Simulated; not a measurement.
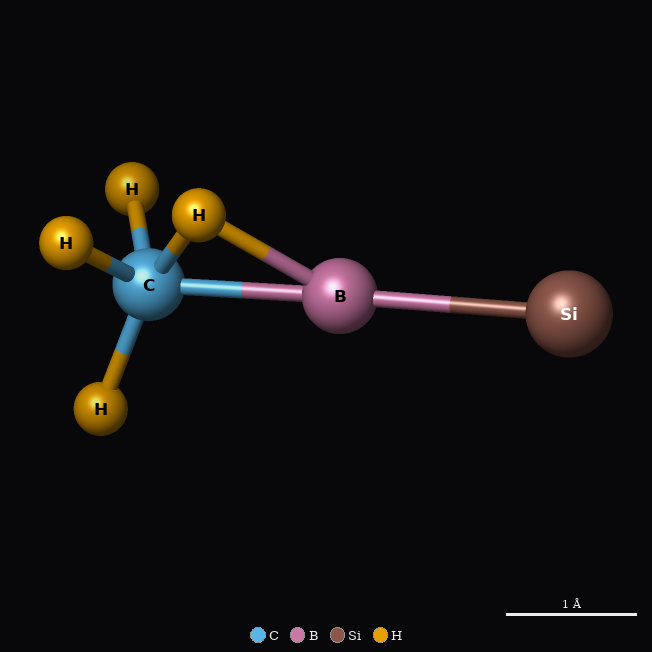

The picture shows the input geometry.

Input:

```yaml
crystal:
  periodic: [false, false, false]
  atoms:
    - {symbol: C, position_ang: [-0.601829, 0.582939, -0.210157]}
    - {symbol: B, position_ang: [0.368094, -0.610266, -0.080744]}
    - {symbol: Si, position_ang: [1.518293, -2.056721, 0.046934]}
    - {symbol: H, position_ang: [-1.218166, 0.687485, 0.689399]}
    - {symbol: H, position_ang: [-0.053678, 1.524158, -0.326750]}
    - {symbol: H, position_ang: [-1.268739, 0.470135, -1.067193]}
    - {symbol: H, position_ang: [-0.299156, 0.185912, 0.724915]}
basis:
  gaussian: {orbitals: def2-SVP}
magnetization: {spin_polarized: true, initial_magnetization: 1}
hamiltonian: {xc: pbe, dispersion: d4}
relax: {f_tol: 0.03, max_steps: 250}
```

Command:

```sh
dft run in.yaml --threads 2 --pin off --events-out ev --progress --plain --max-ram 4352MiB
```

What the program printed (its end):

```
mean field -9642.92973778 eV, -354.3711316507 hartree, gradient 1.3e-5 eV, S^2 0.753710; 1 other end points of the search recorded, 0 dependent functions left out
the calculation of the forces begins
reference -9642.92977020 eV, -354.3711328424 hartree; 15, 14 occupied and 51, 52 virtual orbitals, 740 factors
Total energy: -9643.04060356 eV, -354.3752058932 hartree
Atom 0 at    -0.746384     0.727968    -0.353098 Å, force     0.013671     0.026793     0.000720 eV/Å
Atom 1 at     0.134758    -0.513146    -0.049396 Å, force     0.017027    -0.017716     0.028425 eV/Å
Atom 2 at     1.195265    -2.029612     0.275947 Å, force    -0.008593     0.009997    -0.003317 eV/Å
Atom 3 at    -1.543259     0.858209     0.411780 Å, force     0.005735    -0.004992    -0.009102 eV/Å
Atom 4 at    -0.137361     1.659594    -0.337012 Å, force    -0.014959    -0.016711     0.001290 eV/Å
Atom 5 at    -1.229608     0.653446    -1.348128 Å, force    -0.000810    -0.001771     0.006518 eV/Å
Atom 6 at     0.771407    -0.572817     1.176311 Å, force    -0.012070     0.004400    -0.024535 eV/Å
Dipole moment:    -0.191972     0.285885    -0.051222 e Å
```

A run of the calculation behind this (7 atoms in its input) needed 27 s on 2 threads of Arm Neoverse V2. The host was shared, so the time is rough. The program was a development build.
